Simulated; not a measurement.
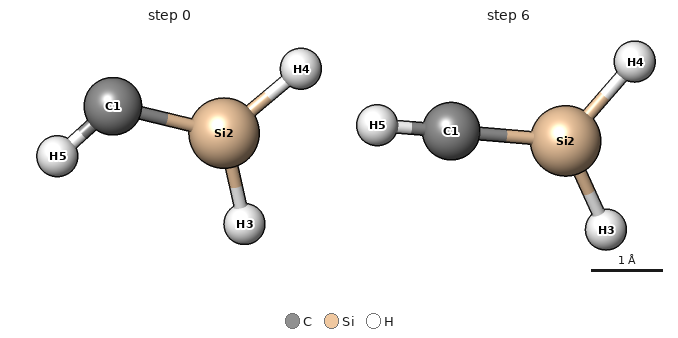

The structure of CH$_{3}$Si (multiplicity 2) before (left) and after (right) a relaxation, at one scale.

The picture is a ball-and-stick view, seen at a tilt.

Theory: UKS PBE-D4/def2-SVP. Settings: force threshold 0.03 eV/Å; at most 250 steps.

Describe what moved and what it gained.

Answer. The energy falls by 0.406 eV in 6 geometry steps. The largest force component goes from 1.7 to 0.004 eV/Å. The atom that moves furthest after the best rigid fit is H5 (0.56 Å). Largest moves by element: H 0.56 Å, C 0.37 Å, Si 0.12 Å. Among the contacts that change: Si2–H3 1.420 → 1.498 Å, C1–H5 1.060 → 1.091 Å, C1–Si2 1.704 → 1.690 Å. Bond angles that change, for instance: Si2–C1–H5 121.5° → 179.7°, C1–Si2–H3 120.3° → 122.6°. Cost: 5.5 s on 2 threads of Arm Neoverse V2 (shared host).
